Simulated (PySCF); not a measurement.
Frequency calculation of WF3 (charge +1)

- system: WF3, charge +1, multiplicity 3
- method: UKS-based PBE0, W def2-TZVP with ECP60, F def2-TZVP; non-relativistic Hamiltonian with a scalar-relativistic core potential; density fitting (PySCF 2.14.0)

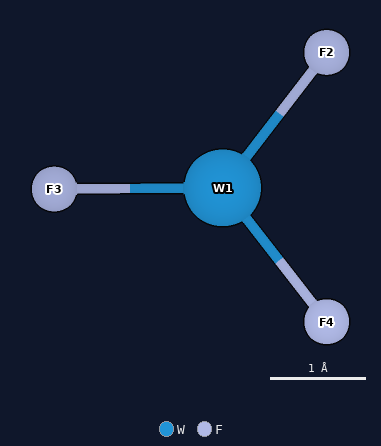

*The input geometry (ball-and-stick view, seen on its broad side; atoms are numbered from 1 in the order of the input). Sticks mark near contacts.*

Bond lengths as drawn: F–W 1.78 to 1.80 Å.

Input
```python
from pyscf import gto, scf, dft
mol = gto.M(atom='''
W     -0.016517     0.028677     0.000000
F      1.764953    -0.213462    -0.000044
F     -0.904059     1.569593     0.000023
F     -0.700966    -1.633790     0.000018''',
    basis={'W': 'def2-TZVP', 'F': 'def2-TZVP'},
    ecp={'W': 'def2-TZVP'},
    charge=1, spin=2)
mf = dft.UKS(mol, xc='PBE0')
mf.grids.atom_grid = (75, 302)
aux = {'W': 'def2-universal-JKFIT', 'F': 'def2-universal-JKFIT'}
mf = mf.density_fit(auxbasis=aux)
mf.conv_tol = 1e-09
mf.diis_space = 10
mf.max_cycle = 60
mf.verbose = 4
mf.kernel()
```

The script is an equivalent of the set-up of the self-consistent field. The run itself was carried out by a driver, which started from the orbitals of the step before it where there was one and computed the further properties.

Machine: 4 threads of Arm Neoverse V1, 112 GiB of memory available, shared host.

Command:
```bash
OMP_NUM_THREADS=4 python axn.py task.json out
```

Output
```
init E= -366.239940322872
  alpha nocc = 21  HOMO = -0.530417759004425  LUMO = -0.352189974776753
  beta  nocc = 19  HOMO = -0.713454244105395  LUMO = -0.384948448859169
  HOMO = -0.530417759004  LUMO = -0.384948448859  gap/eV = 3.95842
cycle= 1 E= -366.239940322867  delta_E= 4.89e-12  |g|= 4.93e-06  |ddm|= 3.27e-06
  alpha nocc = 21  HOMO = -0.530417938973041  LUMO = -0.352190345891008
  beta  nocc = 19  HOMO = -0.713452417820962  LUMO = -0.384949025829123
  HOMO = -0.530417938973  LUMO = -0.384949025829  gap/eV = 3.95841
Extra cycle  E= -366.239940322834  delta_E= 3.32e-11  |g|= 1.08e-05  |ddm|= 7.09e-06
converged SCF energy = -366.239940322834  <S^2> = 2.0057978  2S+1 = 3.0038627
```

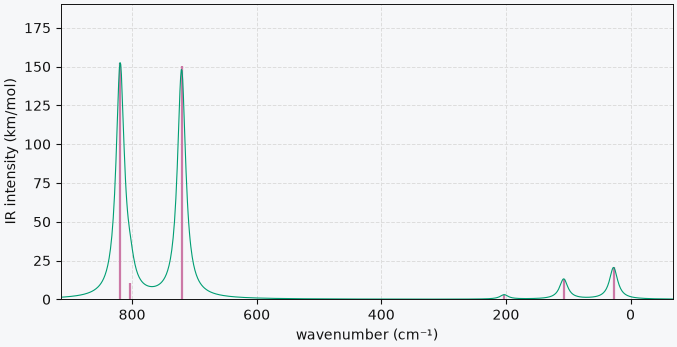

*Harmonic infrared spectrum, unscaled: sticks (degenerate modes added up, dark ones marked on the axis) with a Lorentzian envelope of 16 cm⁻¹ full width, scaled to the tallest stick.*

6 modes from 27 to 819 cm⁻¹, none imaginary. The strongest line is at 819 cm⁻¹ (153 km/mol). All modes, in cm⁻¹ (km/mol): 27 (21), 107 (13.2), 203 (2.9), 721 (150), 803 (10.8), 819 (153).

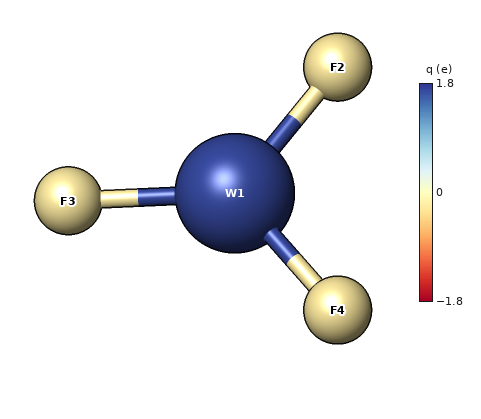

*Mulliken charges, as the colour of each atom (ball-and-stick view, seen at a tilt; atoms are numbered from 1 in the order of the input).*

By element: W +1.67 and F −0.23 to −0.22 e.

Summary

| quantity | value |
| --- | --- |
| outcome | converged |
| total energy | −366.239940 hartree |
| ⟨S²⟩ | 2.006 |
| zero-point energy | 0.006105 hartree |
| wavenumbers, lowest and highest | 27 and 819 cm⁻¹ |
| wall time | 1.9 min (CPU time 6.2 min) |
| peak memory | 1.5 GiB |
